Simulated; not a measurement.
# Band structure of 2H-MoS₂ bilayer, 2H (AA') in an electric field

2H-MoS₂ bilayer, 2H (AA'); a = 3.152 Å in the plane. A PBE calculation by the program (a plane-wave cutoff of 420 eV and 18 × 18 × 1 k-points). The field stands at right angles to the layer. Each panel has its zero at its own valence-band top.

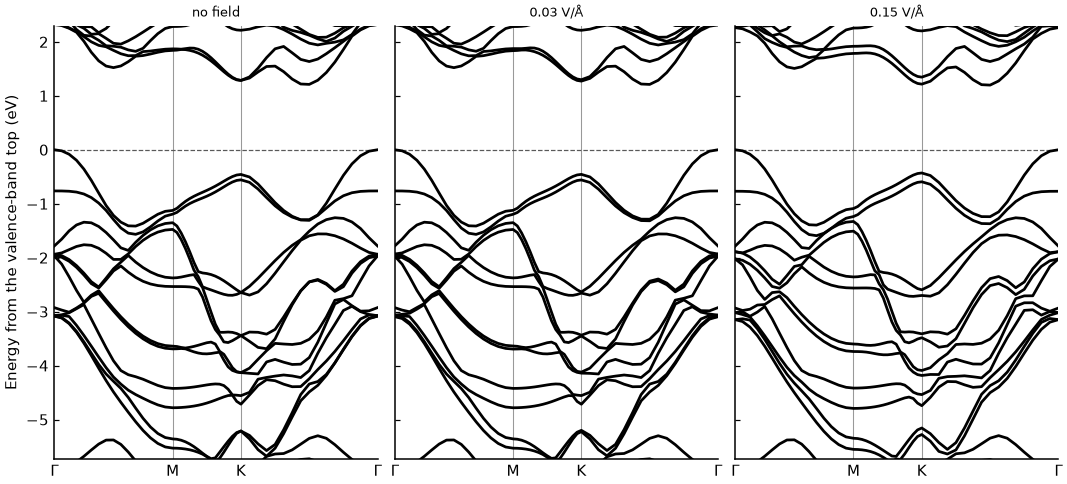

| field | gap on the path (eV) | smallest vertical gap (eV) | valence top | conduction bottom |
| --- | --- | --- | --- | --- |
| no field | 1.21 | 1.74 | Γ | between Γ and K (about 50 % of the way from Γ) |
| 0.03 V/Å | 1.21 | 1.73 | Γ | between Γ and K (about 50 % of the way from Γ) |
| 0.15 V/Å | 1.20 | 1.65 | Γ | between Γ and K (about 50 % of the way from Γ) |

The gap on this path changes by less than 0.02 eV. PBE as a rule gives too small a gap, so the measured one is probably larger. The run leaves out spin–orbit coupling, which splits some of these bands by up to a few tenths of an eV.

What the underlying runs cost (PBE-D3(BJ), MoS2, 6 atoms, k-mesh 18×18×1, cutoff 420 eV), all on 4 threads of Arm Neoverse V2, shared host:

| run | runs | wall time |
| --- | --- | --- |
| SCF, bands and DOS | 1 | 21 s |
| SCF and bands | 2 | 15 s each |
